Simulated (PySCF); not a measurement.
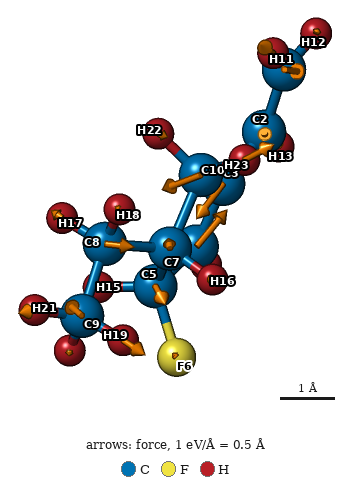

Starting geometry of C$_{9}$H$_{13}$F with the computed forces as orange arrows. A ball-and-stick model, seen from a free direction.

The start comes from GFN2-xTB. Its atoms were then displaced at random by about 0.01 Å.

Method: PySCF 2.14.0, density-fitted response routines, PBE0-D3(BJ)/def2-SVP geometry optimisation, gas phase. 

Question: What follows when this structure is relaxed?

Answer: It isn't relaxed: the largest force vector, on a C atom, is 2.11 eV/Å. The final displacements have little in common with the starting forces (cosine between the two patterns 0.18). After 8 geometry steps the energy has fallen by 0.225 eV. An H atom moves most after the best rigid fit: 0.18 Å. By element the largest moves are H 0.18 Å, F 0.12 Å, C 0.09 Å. Some distances before and after: C–H 1.058 → 1.102 Å, C–C 1.459 → 1.493 Å, C–H 1.078 → 1.100 Å, C–C 1.529 → 1.507 Å. Bond angles that change, for instance: H–C–H 109.7° → 106.5°, C–C–H 122.4° → 125.5°, C–C–H 109.0° → 111.7°. Cost: 4.2 min on 1 thread of Intel(R) Xeon(R) Platinum 8259CL CPU @ 2.50GHz (shared host).
